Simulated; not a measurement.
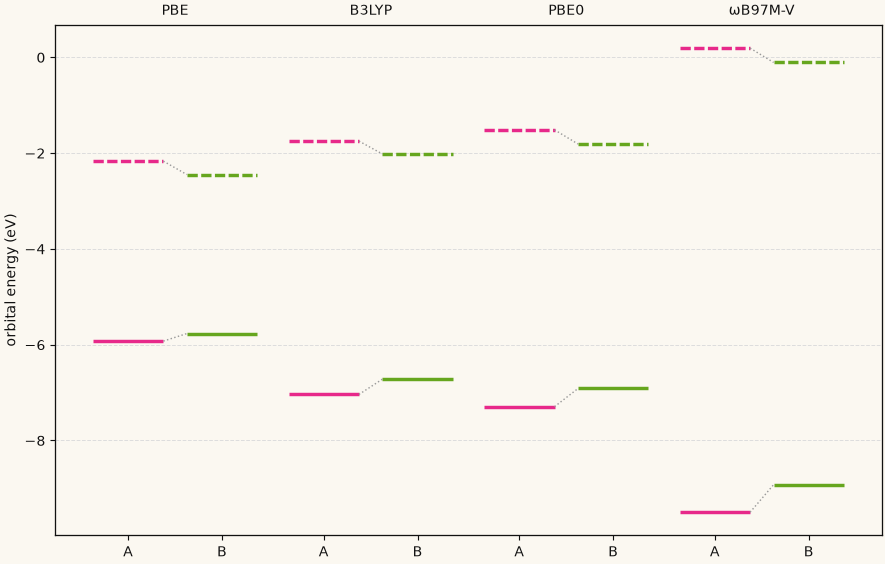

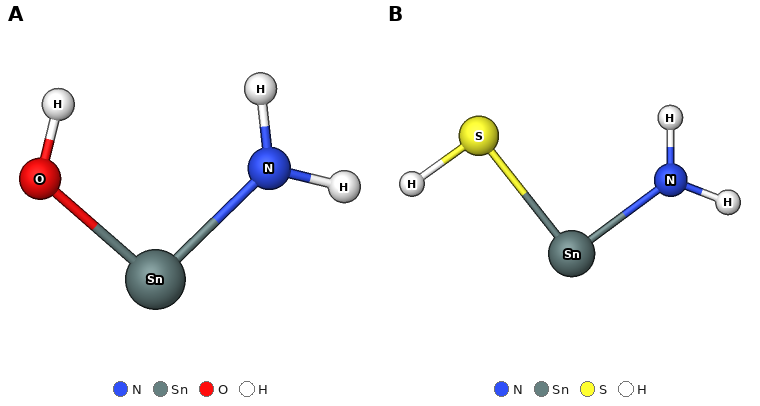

One change: A, SnNH₃O (SMILES [NH2][Sn][OH]), becomes B, SnNH₃S (SMILES [NH2][Sn][SH]). OH on Sn is replaced by SH. HOMO (solid) and LUMO (dashed) computed in def2-TZVPP at PBE0-D4/def2-TZVP geometries, both minima by their frequencies, gas phase. Empty levels above zero depend strongly on the basis.

What does the change do to HOMO and LUMO?

Answer. PBE: the HOMO rises by 0.16 eV, the LUMO falls by 0.28 eV, and the separation goes from 3.76 to 3.32 eV. B3LYP: the HOMO rises by 0.32 eV, the LUMO falls by 0.27 eV, and the separation goes from 5.29 to 4.70 eV. PBE0: the HOMO rises by 0.38 eV, the LUMO falls by 0.30 eV, and the separation goes from 5.78 to 5.10 eV. ωB97M-V: the HOMO rises by 0.57 eV, the LUMO falls by 0.30 eV, and the separation goes from 9.69 to 8.82 eV.

Do the functionals agree on the effect?

Answer. They agree on the direction for both levels; the HOMO shift lies between 0.16 and 0.57 eV and the LUMO shift between −0.30 and −0.27 eV, while the separations themselves differ by up to 5.9 eV between functionals.

Note: core potentials past krypton; spin-orbit coupling is left out, and with Sn it can shift these values.
